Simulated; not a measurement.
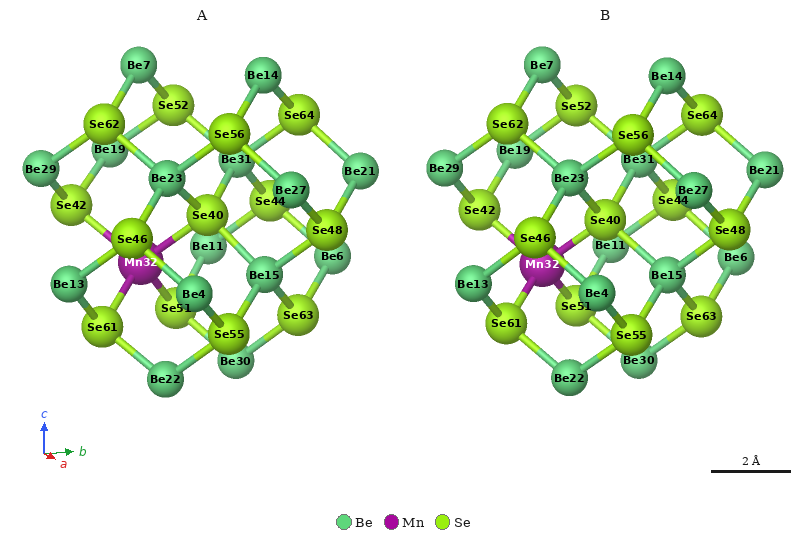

Two geometries of a defect cell of composition Be₃₁MnSe₃₂ (cell charge −1), drawn at one scale. One is the start of a relaxation, the other its converged end. The picture is a ball-and-stick view of the atoms within 5.0 Å of the atom that moves most (axes of the cell of the calculation (origin shifted)), seen slightly off an axis.

Theory: DFT, PBEsol, PAW, plane waves. Settings: plane-wave cutoff 420 eV; k-point mesh 1 × 1 × 1; mesh shifted by (0.25, 0.25, 0.25); collinear spin; atoms relaxed in a fixed cell; force threshold 0.03 eV/Å; at most 80 steps.

**Which of the two is the end point?**

Structure A is the relaxed one. The atoms of the start lie slightly off their symmetric places, so part of the fall in energy undoes that. The atom that moves furthest is Se40 (0.21 Å roughly along [1 1 1]). By element the largest moves are Se 0.21 Å, Be 0.08 Å, Mn 0.07 Å. The cell stays as it was. Near-neighbour distances that change, for instance: Mn32–Se61 2.224 → 2.407 Å, Mn32–Se40 2.214 → 2.388 Å, Mn32–Se42 2.226 → 2.393 Å, Mn32–Se51 2.272 → 2.392 Å. Bond angles that change, for instance: Be31–Se40–Mn32 110.1° → 103.6°, Be23–Se40–Be31 108.3° → 113.9°, Be15–Se40–Mn32 109.8° → 105.1°. The energy falls by 0.953 eV per cell of the calculation in 4 geometry steps. Largest force component: 1.6 eV/Å at the start, 0.025 eV/Å at the end. Cost: 12 s on 1 × NVIDIA GB200 with 8 threads of Arm Neoverse-V2, peak memory 2 GiB.

Limits of the set-up: the cell is charged, on a uniform background, and energies carry no finite-size correction.
